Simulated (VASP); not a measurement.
# Tc: surface energy and work function by face, part 4 of 5

How do surface energy, work function and relaxation of Tc depend on the face?

VASP 6.6.1; PBE; plane waves and PAW (Tc).

So far. Step 4 (Surface relaxation, 8 atoms, face Tc(0001)): The run ended after 8 ionic steps, 0.307 eV below its first step, once the forces on the free atoms met EDIFFG = -0.03. Step 5 (Vacuum level and density of states, 8 atoms, face …): The vacuum level lies 4.63 eV above the Fermi level at the upper face; both faces agree, as the slab has next to no dipole.

## Step 6: Relaxing the slab, 12 atoms, face Tc(10-10)

System of this step: Tc(10-10). The cell holds 12 atoms: 12 Tc. Its edges and angles: a = 2.745 Å, b = 4.387 Å, c = 27.677 Å, α = 90.0°, β = 90.0°, γ = 90.0°. It derives from Tc. 12 layers of hcp Tc, cut at this functional's lattice. Vacuum lies along c.

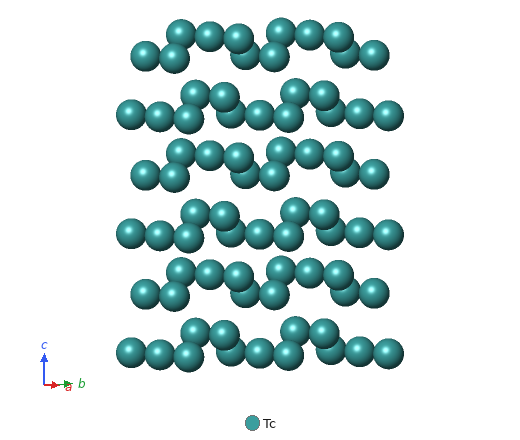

The cell of this step (technetium teal). 2×2×1 cells are drawn. Some periodic images of atoms are drawn too.

The input, INCAR:

```
SYSTEM = Tc
PREC = Normal
ENCUT = 320
EDIFF = 1E-05
NELM = 120
ISMEAR = 1
SIGMA = 0.15
LREAL = .FALSE.
ALGO = Fast
GGA = PE
NBANDS = 54
LASPH = .TRUE.
LORBIT = 11
LWAVE = .FALSE.
LCHARG = .FALSE.
KPAR = 4
IBRION = 2
NSW = 40
ISIF = 2
EDIFFG = -0.03
POTIM = 0.4
MAXMIX = 40
```

The input, POSCAR:

```
Tc
1.0
    2.7446112931      0.0000000000      0.0000000000
    0.0000000000      4.3866683979      0.0000000000
    0.0000000000      0.0000000000     27.6768165511
Tc
12
Direct
    0.0000000000      0.0000000000      0.2709849200
    0.5000000000      0.0000000000      0.3568655800
    0.5000000000      0.5000000000      0.2996118100
    0.0000000000      0.0000000000      0.4427462300
    0.0000000000      0.5000000000      0.3854924600
    0.5000000000      0.0000000000      0.5286268800
    0.5000000000      0.5000000000      0.4713731200
    0.0000000000      0.0000000000      0.6145075400
    0.0000000000      0.5000000000      0.5572537700
    0.5000000000      0.0000000000      0.7003881900
    0.5000000000      0.5000000000      0.6431344200
    0.0000000000      0.5000000000      0.7290150800
```

The input, KPOINTS:

```
Automatic mesh
0
Gamma
11 7 1
0 0 0
```

Potentials, in the order of the species: Tc (PBE family, release 64).

The run is started by

```console
$ mpirun -np 4 vasp_std
```

The program printed:

```text
[banner, memory and clock lines left out]
running    4 mpi-ranks, on    1 nodes
 distrk:  each k-point on    1 cores,    4 groups
 distr:  one band on    1 cores,    1 groups

 POSCAR found type information on POSCAR Tc
 POSCAR found :  1 types and      12 ions
 LDA part: xc-table for (Slater+PW92), standard interpolation
 POSCAR, INCAR and KPOINTS ok, starting setup
 FFT: planning ... GRIDC
 FFT: planning ... GRID_SOFT
 FFT: planning ... GRID
 WAVECAR not read
 entering main loop
       N       E                     dE             d eps       ncg     rms          rms(c)
DAV:   1     0.327825275203E+03    0.32783E+03   -0.28342E+04  2616   0.902E+02
DAV:   2    -0.928467233841E+02   -0.42067E+03   -0.38907E+03  3122   0.219E+02
DAV:   3    -0.129155631103E+03   -0.36309E+02   -0.34307E+02  3974   0.545E+01
DAV:   4    -0.131103630089E+03   -0.19480E+01   -0.18694E+01  3784   0.123E+01
DAV:   5    -0.131201509330E+03   -0.97879E-01   -0.96153E-01  4144   0.257E+00    0.531E+01
RMM:   6    -0.172756115332E+03   -0.41555E+02   -0.16494E+02  3671   0.324E+01    0.319E+01
RMM:   7    -0.213629276146E+03   -0.40873E+02   -0.27346E+02  3943   0.426E+01    0.343E+01
RMM:   8    -0.134936372091E+03    0.78693E+02   -0.28136E+01  2641   0.166E+01    0.219E+01
RMM:   9    -0.129703435635E+03    0.52329E+01   -0.11261E+01  3405   0.752E+00    0.173E+01
RMM:  10    -0.123656755057E+03    0.60467E+01   -0.95775E+00  3158   0.718E+00    0.120E+01
RMM:  11    -0.121831193841E+03    0.18256E+01   -0.36053E+00  3448   0.426E+00    0.788E+00
RMM:  12    -0.121639932719E+03    0.19126E+00   -0.12586E+00  3457   0.241E+00    0.654E+00
RMM:  13    -0.121143953581E+03    0.49598E+00   -0.64416E-01  3461   0.174E+00    0.493E+00
RMM:  14    -0.120671755771E+03    0.47220E+00   -0.79709E-01  3362   0.179E+00    0.297E+00
RMM:  15    -0.120502345560E+03    0.16941E+00   -0.67770E-01  3461   0.170E+00    0.107E+00
RMM:  16    -0.120494626481E+03    0.77191E-02   -0.14518E-01  3569   0.866E-01    0.701E-01
RMM:  17    -0.120498466811E+03   -0.38403E-02   -0.38311E-02  3483   0.422E-01    0.671E-01
RMM:  18    -0.120490887493E+03    0.75793E-02   -0.21139E-02  3402   0.302E-01    0.232E-01
RMM:  19    -0.120490255104E+03    0.63239E-03   -0.13837E-02  3511   0.237E-01    0.854E-02
RMM:  20    -0.120490553143E+03   -0.29804E-03   -0.28396E-03  3577   0.115E-01    0.103E-01
RMM:  21    -0.120490372278E+03    0.18086E-03   -0.42216E-04  2981   0.580E-02    0.346E-02
RMM:  22    -0.120490419662E+03   -0.47383E-04   -0.39972E-04  3172   0.420E-02    0.406E-02
RMM:  23    -0.120490416520E+03    0.31421E-05   -0.11919E-04  2601   0.273E-02    0.267E-02
RMM:  24    -0.120490431926E+03   -0.15407E-04   -0.53732E-05  2128   0.190E-02    0.109E-02
RMM:  25    -0.120490488961E+03   -0.57035E-04   -0.34425E-05  1881   0.136E-02    0.886E-03
RMM:  26    -0.120490544950E+03   -0.55988E-04   -0.88721E-06  1590   0.795E-03    0.701E-03
RMM:  27    -0.120490577594E+03   -0.32644E-04   -0.32468E-06  1308   0.518E-03    0.255E-03
RMM:  28    -0.120490619986E+03   -0.42393E-04   -0.38116E-06  1419   0.521E-03    0.374E-03
RMM:  29    -0.120490630844E+03   -0.10858E-04   -0.14665E-06  1015   0.388E-03    0.167E-03
RMM:  30    -0.120490636215E+03   -0.53702E-05   -0.94220E-07   949   0.354E-03
   1 F= -.12049064E+03 E0= -.12048977E+03  d E =-.120491E+03
 curvature:   0.00 expect dE= 0.000E+00 dE for cont linesearch  0.000E+00
 trial: gam= 0.00000 g(F)=  0.156E+00 g(S)=  0.000E+00 ort = 0.000E+00 (trialstep = 0.100E+01)
 search vector abs. value=  0.156E+00
 bond charge predicted
       N       E                     dE             d eps       ncg     rms          rms(c)
DAV:   1    -0.120596460832E+03   -0.10583E+00   -0.18953E+01  2652   0.138E+01    0.112E+00
RMM:   2    -0.120612331202E+03   -0.15870E-01   -0.27325E-01  2633   0.235E+00    0.120E+00
RMM:   3    -0.120610842803E+03    0.14884E-02   -0.77538E-02  2933   0.990E-01    0.514E-01
RMM:   4    -0.120608721325E+03    0.21215E-02   -0.20057E-02  3286   0.406E-01    0.176E-01
RMM:   5    -0.120609617777E+03   -0.89645E-03   -0.50175E-03  3493   0.169E-01    0.773E-02
RMM:   6    -0.120610169462E+03   -0.55168E-03   -0.95731E-04  3259   0.793E-02    0.728E-02
RMM:   7    -0.120610205242E+03   -0.35780E-04   -0.53324E-04  3195   0.549E-02    0.208E-02
RMM:   8    -0.120610214556E+03   -0.93139E-05   -0.15501E-04  2811   0.260E-02    0.125E-02
RMM:   9    -0.120610223729E+03   -0.91728E-05   -0.24950E-05  1715   0.127E-02
   2 F= -.12061022E+03 E0= -.12060971E+03  d E =-.119588E+00
[... from here on, the cycles between the ionic steps are left out ...]
   3 F= -.12064578E+03 E0= -.12064598E+03  d E =-.155139E+00
   4 F= -.12065179E+03 E0= -.12065181E+03  d E =-.601428E-02
   5 F= -.12065468E+03 E0= -.12065451E+03  d E =-.890921E-02
   6 F= -.12065482E+03 E0= -.12065460E+03  d E =-.904106E-02
   7 F= -.12065608E+03 E0= -.12065573E+03  d E =-.126542E-02
   8 F= -.12065833E+03 E0= -.12065758E+03  d E =-.351043E-02
   9 F= -.12065859E+03 E0= -.12065768E+03  d E =-.377126E-02
  10 F= -.12065961E+03 E0= -.12065858E+03  d E =-.102066E-02
  11 F= -.12065975E+03 E0= -.12065866E+03  d E =-.116164E-02
 curvature:  -3.36 expect dE=-0.589E-03 dE for cont linesearch -0.525E-05
 ZBRENT: interpolating
 opt :   3.0937  next Energy=  -120.659754 (dE=-0.117E-02)
 bond charge predicted
       N       E                     dE             d eps       ncg     rms          rms(c)
DAV:   1    -0.120659738076E+03    0.96203E-05   -0.57759E-03  2880   0.246E-01    0.329E-02
RMM:   2    -0.120659743194E+03   -0.51180E-05   -0.47631E-05  2185   0.383E-02
  12 F= -.12065974E+03 E0= -.12065866E+03  d E =-.115552E-02
 curvature:  -2.87 expect dE=-0.433E-03 dE for cont linesearch -0.149E-04
 trial: gam= 0.14193 g(F)=  0.151E-03 g(S)=  0.000E+00 ort = 0.886E-04 (trialstep = 0.223E+01)
 search vector abs. value=  0.206E-03
 reached required accuracy - stopping structural energy minimisation
```

Run time: 9.8 min. Hardware: 4 MPI ranks of AMD EPYC 7R43, shared host; peak memory 0.94 GiB.

From OUTCAR (step 6):

```text
   k-points           NKPTS =     24   k-points in BZ     NKDIM =     24   number of bands    NBANDS=     54

   ENCUT  =  320.0 eV  23.52 Ry    4.85 a.u.   4.00  6.40 40.37*2*pi/ulx,y,z

   NELECT =      84.0000    total number of electrons

 E-fermi :   4.6715

 k-point     1 :       0.0000    0.0000    0.0000
  band No.  band energies     occupation
    ...
     44       4.2548      2.00061
     45       4.3394      2.00756
     46       4.5966      1.73940
     47       4.6172      1.57034
     48       4.7065      0.61660
     49       4.8213     -0.05006
     50       4.8767     -0.06576
     51       5.0133     -0.00588
     52       5.7089     -0.00000
     53       5.7649     -0.00000
    ...

  Total       -4.2730123     -7.4398166     -0.8598843      0.0000000      0.0000000      0.0000000
  in kB      -20.5453212    -35.7718191     -4.1344600      0.0000000      0.0000000      0.0000000
  external PRESSURE =     -20.1505334 kB  Pullay stress =       0.0000000 kB

 POSITION                                       TOTAL-FORCE (eV/Angst)
 -----------------------------------------------------------------------------------
      0.00000      0.00000      7.62248         0.000000      0.000000      0.018097
      1.37231      0.00000      9.86055         0.000000      0.000000     -0.028573
      1.37231      2.19333      8.31651         0.000000      0.000000      0.025158
      0.00000      0.00000     12.26532         0.000000      0.000000     -0.000378
      0.00000      2.19333     10.64732         0.000000      0.000000      0.013137
      1.37231      0.00000     14.64181         0.000000      0.000000      0.001957
      1.37231      2.19333     13.03501         0.000000      0.000000     -0.001957
      0.00000      0.00000     17.02950         0.000000      0.000000     -0.013137
      0.00000      2.19333     15.41150         0.000000      0.000000      0.000378
      1.37231      0.00000     19.36030         0.000000      0.000000     -0.025158
      1.37231      2.19333     17.81626         0.000000      0.000000      0.028573
      0.00000      2.19333     20.05433         0.000000      0.000000     -0.018097
 -----------------------------------------------------------------------------------
    total drift:                                0.000000     -0.000000     -0.000000

  FREE ENERGIE OF THE ION-ELECTRON SYSTEM (eV)
  ---------------------------------------------------
  free  energy   TOTEN  =      -120.6597431939 eV

  energy  without entropy=     -120.6564997580  energy(sigma->0) =     -120.65866205

[... 1 part as in an earlier step ...]

[... 15 further parts left out ...]
```

CONTCAR:

```
Tc
   1.00000000000000
     2.7446112931000002    0.0000000000000000    0.0000000000000000
     0.0000000000000000    4.3866683979000003    0.0000000000000000
     0.0000000000000000    0.0000000000000000   27.6768165510999999
  Tc
    12
Direct
     0.0000000000000000    0.0000000000000000    0.2754103674836170
     0.5000000000000000    0.0000000000000000    0.3562748125882762
     0.5000000000000000    0.5000000000000000    0.3004865816004702
     0.0000000000000000    0.0000000000000000    0.4431621527448968
     0.0000000000000000    0.5000000000000000    0.3847016399001962
     0.5000000000000000    0.0000000000000000    0.5290280115927679
     0.5000000000000000    0.5000000000000000    0.4709719884072319
     0.0000000000000000    0.0000000000000000    0.6152983600998035
     0.0000000000000000    0.5000000000000000    0.5568378472551029
     0.5000000000000000    0.0000000000000000    0.6995134183995299
     0.5000000000000000    0.5000000000000000    0.6437251874117238
     0.0000000000000000    0.5000000000000000    0.7245896325163829
```

The run keeps the 8 symmetry operations of its start, so it cannot find a distortion of lower symmetry.

Step by step:

| step | energy less that of the first step (eV) | largest force (eV/Å) |
| --- | --- | --- |
| 1 | 0.0000 | 1.0862 |
| 2 | -0.1196 | 0.6257 |
| 3 | -0.1551 | 0.1967 |
| 4 | -0.1612 | 0.1231 |
| 5 | -0.1640 | 0.0603 |
| 6 | -0.1642 | 0.0746 |
| 7 | -0.1654 | 0.0556 |
| 8 | -0.1677 | 0.0633 |
| 9 | -0.1680 | 0.0802 |
| 10 | -0.1690 | 0.0416 |
| 11 | -0.1691 | 0.0375 |
| 12 | -0.1691 | 0.0286 |

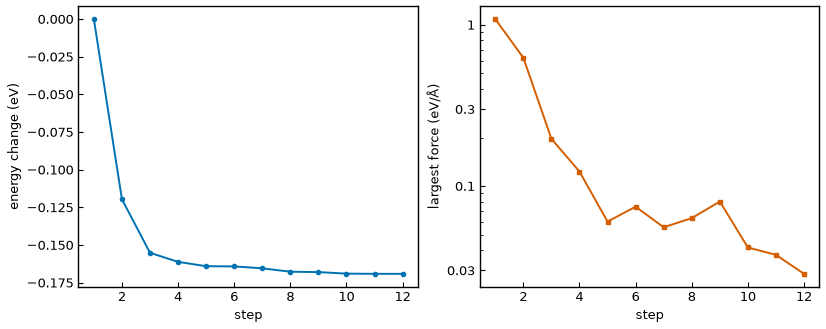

Energy and largest force along the relaxation.

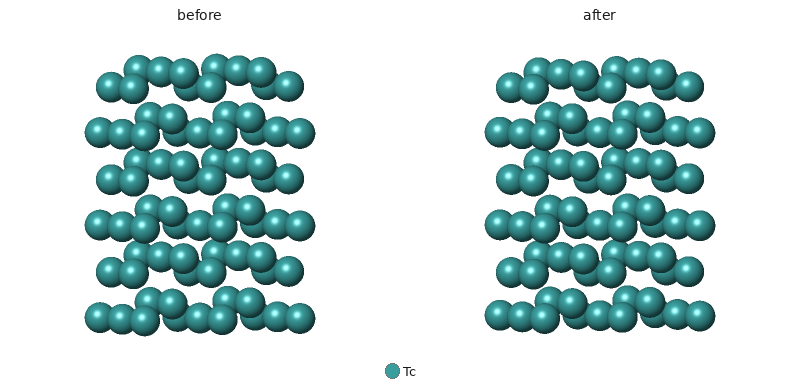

Before and after, at one scale.

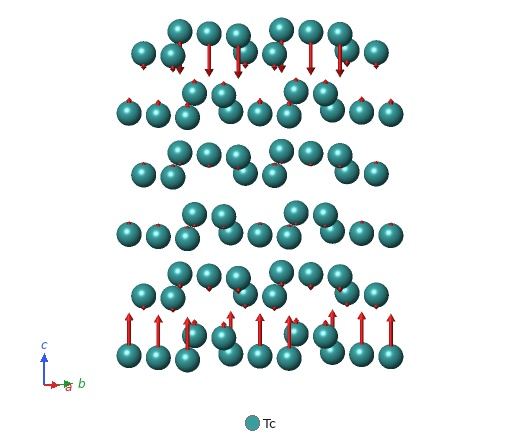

Displacements in the relaxation, exaggerated; the longest in the cell stands for 0.12 Å. 2×2×1 cells are drawn. Some periodic images of atoms are drawn too.

The atoms that moved most (Å):

| atom | dx | dy | dz | length |
| --- | --- | --- | --- | --- |
| Tc12 | 0.000 | 0.000 | -0.122 | 0.122 |
| Tc1 | 0.000 | 0.000 | 0.122 | 0.122 |
| Tc3 | 0.000 | 0.000 | 0.024 | 0.024 |
| Tc10 | 0.000 | 0.000 | -0.024 | 0.024 |
| Tc8 | 0.000 | 0.000 | 0.022 | 0.022 |
| Tc5 | 0.000 | 0.000 | -0.022 | 0.022 |
| Tc2 | 0.000 | 0.000 | -0.016 | 0.016 |
| Tc11 | 0.000 | 0.000 | 0.016 | 0.016 |

Final coordinates:

```cif
data_structure
_symmetry_space_group_name_H-M 'P 1'
_symmetry_Int_Tables_number 1
_cell_length_a 2.7446
_cell_length_b 4.3867
_cell_length_c 27.6768
_cell_angle_alpha 90.000
_cell_angle_beta 90.000
_cell_angle_gamma 90.000
_cell_volume 333.22
loop_
_atom_site_label
_atom_site_type_symbol
_atom_site_fract_x
_atom_site_fract_y
_atom_site_fract_z
_atom_site_occupancy
Tc1 Tc 0.00000 0.00000 0.27541 1
Tc2 Tc 0.50000 0.00000 0.35627 1
Tc3 Tc 0.50000 0.50000 0.30049 1
Tc4 Tc 0.00000 0.00000 0.44316 1
Tc5 Tc 0.00000 0.50000 0.38470 1
Tc6 Tc 0.50000 0.00000 0.52903 1
Tc7 Tc 0.50000 0.50000 0.47097 1
Tc8 Tc 0.00000 0.00000 0.61530 1
Tc9 Tc 0.00000 0.50000 0.55684 1
Tc10 Tc 0.50000 0.00000 0.69951 1
Tc11 Tc 0.50000 0.50000 0.64373 1
Tc12 Tc 0.00000 0.50000 0.72459 1
```

This step gave:

| Property | Result |
| --- | --- |
| electronic cycles | 102 |
| electrons | 84 |
| free energy (TOTEN) | -120.6597 eV |
| energy at zero smearing | -120.6587 eV |
| Fermi energy | 4.671 eV |

The run ended after 12 ionic steps, 0.169 eV below its first step, once the forces on the free atoms met EDIFFG = -0.03.

(Part 4 of 5 ends here.)

[Lines on the potential files, build, host, timing and source positions are cut from VASP's logs without a mark.]

[Logs are printed without paths, hosts, clocks, repeated set-up lines and the standing remarks that a program may print on its own settings, such as how far it seeks lower states.]

[Hosts, paths, dates, database ids (printed as entryN), source tags and the programs' standing remarks are cut or masked in the printed files.]

[Runs that stopped without an error message from VASP are left out.]

[In band tables of VASP the shares of atoms and orbitals are scaled to a sum of 1 inside the atoms' spheres.]
